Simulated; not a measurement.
## Geometry relaxation, with input and output: C4H9Si

The run: geometry relaxation of C4H9Si, multiplicity 2. Method and program: PBE0/def2-SVP, UKS.

Figures and captions count atoms from 1; the log counts them from 0 in places.

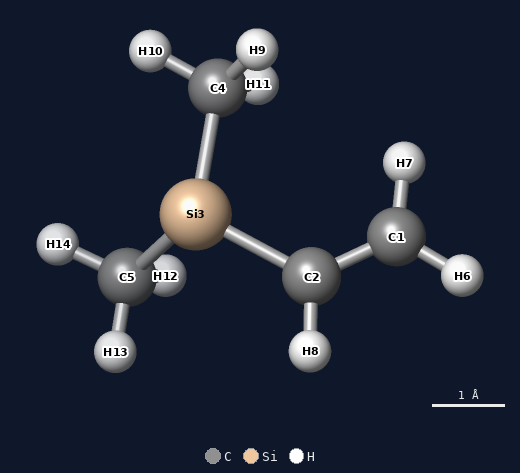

The starting structure (ball-and-stick view, seen at a tilt; atoms are numbered from 1 in the order of the input). Bond lengths as drawn: C–C 1.33 Å, C–H 1.09 Å and C–Si 1.87 to 1.88 Å.

### Input
```yaml
crystal:
  periodic: [false, false, false]
  atoms:
    - {symbol: C, position_ang: [-2.463470, -0.560850, 0.441110]}
    - {symbol: C, position_ang: [-1.600000, 0.041460, -0.372240]}
    - {symbol: Si, position_ang: [0.250010, 0.097990, -0.111240]}
    - {symbol: C, position_ang: [0.693770, -0.817270, 1.461280]}
    - {symbol: C, position_ang: [1.095130, -0.702450, -1.581740]}
    - {symbol: H, position_ang: [-3.533840, -0.570330, 0.252000]}
    - {symbol: H, position_ang: [-2.138230, -1.076560, 1.340760]}
    - {symbol: H, position_ang: [-2.008990, 0.536650, -1.254490]}
    - {symbol: H, position_ang: [0.218540, -0.365270, 2.335650]}
    - {symbol: H, position_ang: [1.775050, -0.792910, 1.621980]}
    - {symbol: H, position_ang: [0.389440, -1.865980, 1.413780]}
    - {symbol: H, position_ang: [0.807560, -1.752570, -1.676110]}
    - {symbol: H, position_ang: [0.825840, -0.197420, -2.513330]}
    - {symbol: H, position_ang: [2.183160, -0.657310, -1.481070]}
basis:
  gaussian:
    orbitals: def2-SVP
magnetization:
  spin_polarized: true
  initial_magnetization: 1
hamiltonian:
  xc: {name: PBE0}
relax: {}
```

Launch command:
```bash
dft run in.yaml --threads 8 --pin off --max-ram 17400MiB --events-out events.jsonl --progress --plain --runs-dir runs
```

### Log
```
The last accepted step is kept in runs//last_step.txt (removed where the run ends without a failure and the disk answers)
Functional definition: PBE0
  name "PBE0"
  parameter a = 0.25
  parameter kappa = 0.804
  parameter beta = 0.06672455060314922
  exchange = (1 - a)*pbe_x(kappa = kappa, mu = beta*pi^2/3) + a*exact_x
  correlation = pbe_c(beta = beta)
1326 factors; integrals over basis functions are off by at most 4.3e-4 eV
mean field evaluation 1: about -12144.0257 eV, gradient 4.9e1 eV
mean field evaluation 2: about -12132.1940 eV, gradient 6.3e1 eV
mean field evaluation 4: about -12156.7433 eV, gradient 4.6e0 eV
mean field evaluation 8: about -12156.9055 eV, gradient 3.0e-1 eV
mean field evaluation 16: about -12156.9062 eV, gradient 8.4e-4 eV
mean field -12156.90624607 eV, -446.7580642959 hartree, gradient 6.5e-5 eV, S^2 0.755572; 0 other end points of the search recorded, 0 dependent functions left out
the calculation of the forces begins
reference -12156.90627624 eV, -446.7580654048 hartree; 24, 23 occupied and 95, 96 virtual orbitals, 1326 factors
relax step   1: F+E_penalty+E_count = -12156.90624607 eV  Δ(F+E_penalty+E_count) = +0.000e0 eV  max|allowed force component| = 4.965e-1 eV/Å  Δτ_max = 0.0000 Å  (33 SCF iters, accepted)
these checks for a lower state are left out or cut short: starts, cluster_reference, orbital_swaps, neighbouring_geometries, increment
1326 factors; integrals over basis functions are off by at most 4.5e-4 eV
mean field -12156.94855682 eV, -446.7596191874 hartree, gradient 1.8e-5 eV, S^2 0.758137; 0 other end points of the search recorded, 0 dependent functions left out
[... from here on the field's lines of each further geometry are left out, up to the last ...]
relax step   2: F+E_penalty+E_count = -12156.94855682 eV  Δ(F+E_penalty+E_count) = -4.231e-2 eV  max|allowed force component| = 2.182e-1 eV/Å  Δτ_max = 0.1319 Å  (36 SCF iters, accepted)
relax step   3: F+E_penalty+E_count = -12156.95648093 eV  Δ(F+E_penalty+E_count) = -7.924e-3 eV  max|allowed force component| = 2.887e-1 eV/Å  Δτ_max = 0.1266 Å  (37 SCF iters, accepted)
relax step   4: F+E_penalty+E_count = -12156.96478103 eV  Δ(F+E_penalty+E_count) = -8.300e-3 eV  max|allowed force component| = 2.055e-1 eV/Å  Δτ_max = 0.0501 Å  (35 SCF iters, accepted)
relax step   5: F+E_penalty+E_count = -12156.96689044 eV  Δ(F+E_penalty+E_count) = -2.109e-3 eV  max|allowed force component| = 1.411e-1 eV/Å  Δτ_max = 0.2000 Å  (36 SCF iters, accepted)
relax step   6: F+E_penalty+E_count = -12156.97207605 eV  Δ(F+E_penalty+E_count) = -5.186e-3 eV  max|allowed force component| = 7.913e-2 eV/Å  Δτ_max = 0.0686 Å  (35 SCF iters, accepted)
relax step   7: F+E_penalty+E_count = -12156.97316527 eV  Δ(F+E_penalty+E_count) = -1.089e-3 eV  max|allowed force component| = 8.660e-2 eV/Å  Δτ_max = 0.0485 Å  (35 SCF iters, accepted)
relax step   8: F+E_penalty+E_count = -12156.97356653 eV  Δ(F+E_penalty+E_count) = -4.013e-4 eV  max|allowed force component| = 4.475e-2 eV/Å  Δτ_max = 0.0308 Å  (35 SCF iters, accepted)
relax step   9: F+E_penalty+E_count = -12156.97362283 eV  Δ(F+E_penalty+E_count) = -5.630e-5 eV  max|allowed force component| = 1.407e-2 eV/Å  Δτ_max = 0.0108 Å  (28 SCF iters, accepted)
relax step  10: F+E_penalty+E_count = -12156.97363642 eV  Δ(F+E_penalty+E_count) = -1.359e-5 eV  max|allowed force component| = 1.249e-2 eV/Å  Δτ_max = 0.0051 Å  (29 SCF iters, accepted)
relax step  11: F+E_penalty+E_count = -12156.97364292 eV  Δ(F+E_penalty+E_count) = -6.496e-6 eV  max|allowed force component| = 1.001e-2 eV/Å  Δτ_max = 0.0032 Å  (24 SCF iters, accepted)
the calculation of the forces begins
reference -12156.97367537 eV, -446.7605422771 hartree; 24, 23 occupied and 95, 96 virtual orbitals, 1326 factors
relax step  12: F+E_penalty+E_count = -12156.97364498 eV  Δ(F+E_penalty+E_count) = -2.059e-6 eV  max|allowed force component| = 5.533e-3 eV/Å  Δτ_max = 0.0028 Å  (26 SCF iters, accepted)
1326 factors; integrals over basis functions are off by at most 4.9e-4 eV
mean field evaluation 96: about -12156.7735 eV, gradient 4.8e0 eV
```

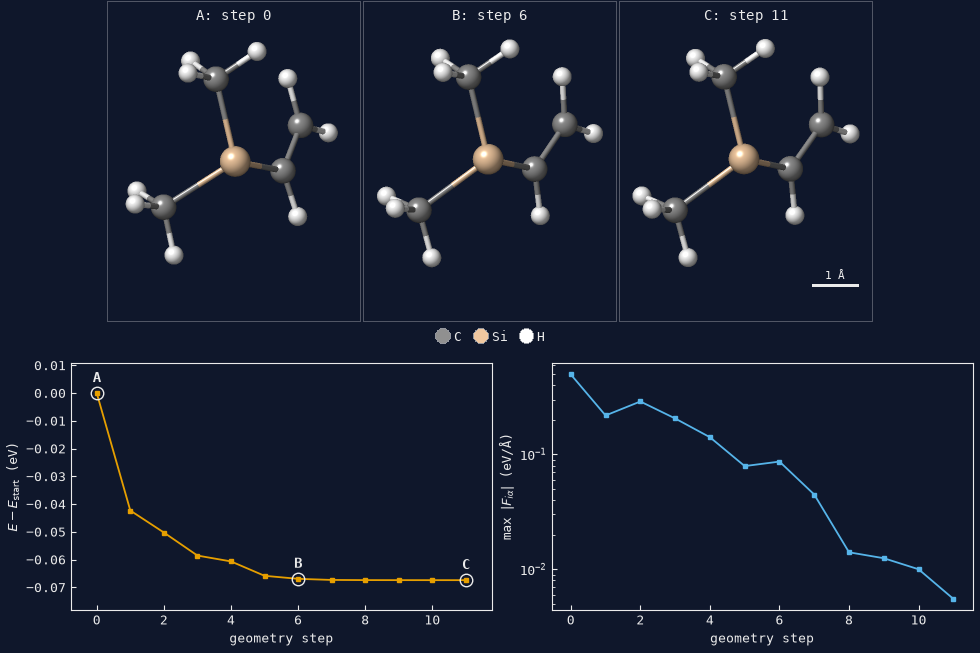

Frames of the relaxation (ball-and-stick view, seen at a tilt) above the curves, on which the letters mark them (the first geometry is step 0 here and step 1 in the log).

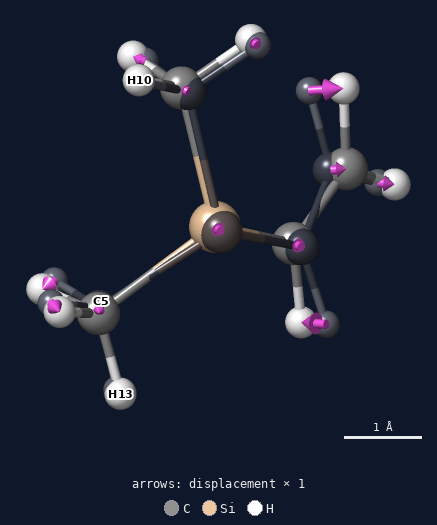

Start (faint) and end (solid) with the displacements as pink arrows, at true length (ball-and-stick view, seen at a tilt). The two geometries are laid on each other by the best rigid fit. Over 11 geometry steps the energy falls by 0.067 eV. Largest force component: 0.5 eV/Å at the start, 0.0055 eV/Å at the end. The atom that moves furthest after the best rigid fit is H7 (0.47 Å). Largest moves by element: H 0.47 Å, C 0.20 Å, Si 0.16 Å. Among the contacts that change: C1–C2 1.330 → 1.346 Å, C2–Si3 1.869 → 1.855 Å, Si3–C4 1.873 → 1.885 Å, Si3–C5 1.875 → 1.886 Å. Among the angles that change: C2–Si3–C5 108.9° → 112.1°, C2–Si3–C4 109.7° → 112.6°. (Atoms are counted from 1 in the order of the input.)

```
mean field -12156.97364498 eV, -446.7605411601 hartree, gradient 4.9e-5 eV, S^2 0.761807; 1 other end points of the search recorded, 0 dependent functions left out
the calculation of the forces begins
reference -12156.97367537 eV, -446.7605422771 hartree; 24, 23 occupied and 95, 96 virtual orbitals, 1326 factors
Total energy: -12156.97367537 eV, -446.7605422771 hartree
Atom 0 at    -2.568282    -0.412743     0.529305 Å, force    -0.000297     0.005044     0.004247 eV/Å
Atom 1 at    -1.641252    -0.125247    -0.403438 Å, force     0.002422    -0.005533    -0.004552 eV/Å
Atom 2 at     0.190472    -0.051454    -0.120215 Å, force    -0.001227     0.002004     0.001110 eV/Å
Atom 3 at     0.713491    -0.925174     1.466413 Å, force    -0.000339     0.000269    -0.000676 eV/Å
Atom 4 at     1.164227    -0.636827    -1.625374 Å, force    -0.000615    -0.001535    -0.000128 eV/Å
Atom 5 at    -3.641632    -0.387912     0.310435 Å, force    -0.000723    -0.001592    -0.001450 eV/Å
Atom 6 at    -2.295711    -0.686279     1.555015 Å, force     0.000178    -0.000723    -0.001498 eV/Å
Atom 7 at    -2.002442     0.149612    -1.404932 Å, force     0.000215     0.001674     0.003070 eV/Å
Atom 8 at     0.195629    -0.508060     2.343588 Å, force    -0.000332     0.000126    -0.000233 eV/Å
Atom 9 at     1.795865    -0.815154     1.633916 Å, force     0.000158    -0.000161    -0.000126 eV/Å
Atom 10 at     0.483645    -2.003433     1.415048 Å, force     0.000220    -0.000513     0.000321 eV/Å
Atom 11 at     1.033481    -1.721501    -1.782086 Å, force     0.000573     0.000739     0.000037 eV/Å
Atom 12 at     0.826155    -0.119737    -2.536587 Å, force     0.000221     0.000119     0.000143 eV/Å
Atom 13 at     2.240326    -0.438911    -1.504748 Å, force    -0.000453     0.000083    -0.000265 eV/Å
Dipole moment:     0.048126    -0.126022    -0.003648 e Å
```

### Trajectory as extended XYZ (Å, eV, eV/Å), 7 of the 12 frames kept, from step=1 to step=12
```
14
Properties=species:S:1:pos:R:3:forces:R:3 step=1 energy=-12156.90625
C    -2.4635   -0.5608    0.4411   -0.2179  -0.1318   0.3227
C    -1.6000    0.0415   -0.3722    0.4965   0.3076  -0.2895
Si    0.2500    0.0980   -0.1112   -0.3446  -0.2294  -0.0388
C     0.6938   -0.8173    1.4613    0.1274   0.2284   0.0754
C     1.0951   -0.7025   -1.5817    0.1627   0.3179  -0.0509
H    -3.5338   -0.5703    0.2520   -0.3270  -0.0106  -0.0802
H    -2.1382   -1.0766    1.3408    0.0706  -0.1526   0.3004
H    -2.0090    0.5366   -1.2545   -0.0753   0.1258  -0.2503
H     0.2185   -0.3653    2.3356   -0.1111   0.1057   0.2285
H     1.7751   -0.7929    1.6220    0.2660  -0.0050   0.0666
H     0.3894   -1.8660    1.4138   -0.1246  -0.3388  -0.0735
H     0.8076   -1.7526   -1.6761   -0.1421  -0.3314   0.0396
H     0.8258   -0.1974   -2.5133   -0.0518   0.1123  -0.2441
H     2.1832   -0.6573   -1.4811    0.2714   0.0018  -0.0060
14
Properties=species:S:1:pos:R:3:forces:R:3 step=3 energy=-12156.95648
C    -2.5357   -0.5098    0.4885   -0.0521   0.2887  -0.0295
C    -1.6332   -0.0463   -0.4033   -0.0549  -0.1832   0.1935
Si    0.2131   -0.0078   -0.1238   -0.1288   0.0314  -0.0968
C     0.7098   -0.8654    1.4819    0.0148  -0.0817  -0.0209
C     1.1502   -0.6703   -1.6273    0.0221  -0.0337   0.0535
H    -3.6232   -0.4360    0.3164    0.2518  -0.0937  -0.0227
H    -2.2392   -0.9344    1.4597   -0.0067   0.0358  -0.1712
H    -2.0164    0.3807   -1.3444    0.0321  -0.0488   0.1012
H     0.2014   -0.4182    2.3515    0.0123  -0.0170  -0.0504
H     1.7966   -0.7864    1.6509   -0.0645   0.0006  -0.0236
H     0.4495   -1.9395    1.4446    0.0190   0.0560   0.0304
H     0.9276   -1.7462   -1.7570    0.0462   0.0778  -0.0231
H     0.8522   -0.1471   -2.5505   -0.0096  -0.0203   0.0550
H     2.2412   -0.5560   -1.5109   -0.0817  -0.0119   0.0044
14
Properties=species:S:1:pos:R:3:forces:R:3 step=5 energy=-12156.96689
C    -2.5536   -0.4365    0.5207    0.0355   0.0295   0.1214
C    -1.6325   -0.1094   -0.4012   -0.0884   0.0913  -0.1411
Si    0.1968   -0.0389   -0.1253    0.0006   0.0693   0.1312
C     0.7106   -0.9139    1.4645   -0.0350   0.0494   0.0293
C     1.1578   -0.6422   -1.6225   -0.0278  -0.0949  -0.0658
H    -3.6242   -0.4390    0.2927   -0.0403   0.0340   0.0543
H    -2.2665   -0.7010    1.5439   -0.0705  -0.1077   0.0202
H    -2.0160    0.2018   -1.3835    0.0833  -0.0787  -0.0686
H     0.1975   -0.4862    2.3411    0.0053  -0.0223  -0.0367
H     1.7928   -0.8107    1.6347    0.0163  -0.0232  -0.0110
H     0.4673   -1.9891    1.4161    0.0155  -0.0068   0.0100
H     0.9892   -1.7214   -1.7865    0.0209   0.0163   0.0147
H     0.8381   -0.1138   -2.5332    0.0392   0.0283  -0.0135
H     2.2367   -0.4826   -1.4852    0.0455   0.0154  -0.0443
14
Properties=species:S:1:pos:R:3:forces:R:3 step=7 energy=-12156.97316
C    -2.5617   -0.4269    0.5273    0.0853   0.0009   0.0166
C    -1.6389   -0.1141   -0.4029   -0.0866  -0.0134   0.0017
Si    0.1926   -0.0441   -0.1239    0.0132   0.0009   0.0184
C     0.7104   -0.9150    1.4664   -0.0046   0.0120   0.0056
C     1.1631   -0.6413   -1.6259   -0.0100  -0.0281  -0.0071
H    -3.6352   -0.4020    0.3107   -0.0150  -0.0018   0.0124
H    -2.2815   -0.7244    1.5461   -0.0314   0.0184  -0.0553
H    -2.0096    0.1812   -1.3959    0.0275  -0.0060   0.0199
H     0.1962   -0.4882    2.3414    0.0021  -0.0055  -0.0069
H     1.7935   -0.8110    1.6330    0.0021  -0.0053  -0.0018
H     0.4725   -1.9918    1.4219    0.0029  -0.0004  -0.0007
H     1.0089   -1.7226   -1.7883    0.0062   0.0158   0.0058
H     0.8414   -0.1144   -2.5373    0.0057   0.0065  -0.0016
H     2.2422   -0.4683   -1.4962    0.0026   0.0060  -0.0069
14
Properties=species:S:1:pos:R:3:forces:R:3 step=8 energy=-12156.97357
C    -2.5675   -0.4172    0.5299    0.0434   0.0096  -0.0354
C    -1.6416   -0.1255   -0.4041   -0.0447  -0.0039   0.0298
Si    0.1897   -0.0509   -0.1218    0.0087  -0.0022  -0.0033
C     0.7130   -0.9216    1.4663   -0.0021   0.0017   0.0006
C     1.1643   -0.6379   -1.6259    0.0022  -0.0023   0.0003
H    -3.6407   -0.3913    0.3118   -0.0095  -0.0012   0.0031
H    -2.2928   -0.6967    1.5535   -0.0025   0.0019  -0.0038
H    -2.0060    0.1557   -1.4029    0.0075  -0.0049   0.0076
H     0.1979   -0.4993    2.3425   -0.0003  -0.0006   0.0022
H     1.7959   -0.8142    1.6316    0.0014   0.0006  -0.0004
H     0.4799   -1.9993    1.4198   -0.0005  -0.0023  -0.0015
H     1.0228   -1.7202   -1.7900    0.0005   0.0029   0.0016
H     0.8372   -0.1118   -2.5359   -0.0018  -0.0003  -0.0005
H     2.2419   -0.4525   -1.4982   -0.0022   0.0011  -0.0005
14
Properties=species:S:1:pos:R:3:forces:R:3 step=10 energy=-12156.97364
C    -2.5684   -0.4133    0.5295   -0.0125   0.0005   0.0023
C    -1.6417   -0.1273   -0.4039    0.0087   0.0047   0.0019
Si    0.1900   -0.0514   -0.1204   -0.0008  -0.0041  -0.0029
C     0.7136   -0.9244    1.4663    0.0006  -0.0015   0.0008
C     1.1642   -0.6367   -1.6254    0.0019   0.0044   0.0002
H    -3.6420   -0.3887    0.3108    0.0048  -0.0011  -0.0003
H    -2.2958   -0.6861    1.5553    0.0020  -0.0015   0.0021
H    -2.0030    0.1480   -1.4050   -0.0024  -0.0001  -0.0049
H     0.1972   -0.5060    2.3437    0.0003  -0.0002   0.0000
H     1.7964   -0.8155    1.6324   -0.0011   0.0004   0.0004
H     0.4827   -2.0026    1.4164    0.0001   0.0016  -0.0006
H     1.0298   -1.7204   -1.7856   -0.0002  -0.0013   0.0005
H     0.8303   -0.1155   -2.5359   -0.0008  -0.0015   0.0008
H     2.2407   -0.4431   -1.5018   -0.0005  -0.0004  -0.0004
14
Properties=species:S:1:pos:R:3:forces:R:3 step=12 energy=-12156.97365
C    -2.5683   -0.4127    0.5293   -0.0003   0.0050   0.0042
C    -1.6413   -0.1252   -0.4034    0.0024  -0.0055  -0.0046
Si    0.1905   -0.0515   -0.1202   -0.0012   0.0020   0.0011
C     0.7135   -0.9252    1.4664   -0.0003   0.0003  -0.0007
C     1.1642   -0.6368   -1.6254   -0.0006  -0.0015  -0.0001
H    -3.6416   -0.3879    0.3104   -0.0007  -0.0016  -0.0014
H    -2.2957   -0.6863    1.5550    0.0002  -0.0007  -0.0015
H    -2.0024    0.1496   -1.4049    0.0002   0.0017   0.0031
H     0.1956   -0.5081    2.3436   -0.0003   0.0001  -0.0002
H     1.7959   -0.8152    1.6339    0.0002  -0.0002  -0.0001
H     0.4836   -2.0034    1.4150    0.0002  -0.0005   0.0003
H     1.0335   -1.7215   -1.7821    0.0006   0.0007   0.0000
H     0.8262   -0.1197   -2.5366    0.0002   0.0001   0.0001
H     2.2403   -0.4389   -1.5047   -0.0005   0.0001  -0.0003
```

### Summary

- outcome: converged
- total energy: −446.760542 hartree
- basis functions: 119
- largest force: 0.008 eV/Å
- ⟨S²⟩: 0.762
- SCF solution under orbital rotations: stable
- dipole moment: 0.65 D
- hardware: 8 threads of Arm Neoverse V2, 24 GiB of memory available, shared host
- wall time: 20 s (CPU time 2.4 min)
- peak memory: 0.39 GiB
